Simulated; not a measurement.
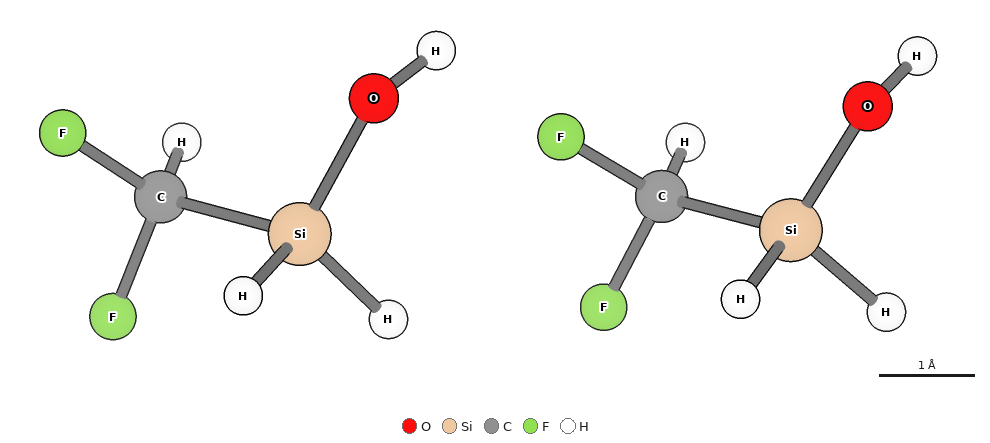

Two geometries of CH4F2OSi, drawn at one scale. One is the start of a relaxation, the other its converged end. The picture is a ball-and-stick view, seen at a tilt.

Method: RKS PBE0/6-31G. (no spin polarisation; force threshold 0.015 eV/Å; at most 40 steps)

### Which one is relaxed?

The left one is the relaxed one. The run was meant to prepare an end point of a later path (torsion) calculation, from a guessed geometry; whether the relaxed structure still is that end point isn't judged here. Over 6 geometry steps the energy falls by 0.502 eV. The largest force component goes from 3.1 to 0.0073 eV/Å. The atom that moves furthest after the best rigid fit is an H atom (0.22 Å). Largest moves by element: H 0.22 Å, F 0.12 Å, O 0.09 Å, C 0.08 Å, Si 0.06 Å. Near-neighbour distances that change, for instance: C–Si 1.825 → 1.940 Å, O–Si 1.618 → 1.718 Å, H–Si 1.471 → 1.505 Å, C–H 1.073 → 1.093 Å. Among the angles between lasting bonds that change: Si–C–F 113.0° → 105.7°, O–Si–H 105.5° → 112.2°, H–Si–H 107.5° → 113.4°. The run took 24 s on 1 thread of Arm Neoverse V1 (shared host), peak memory 0.15 GiB.
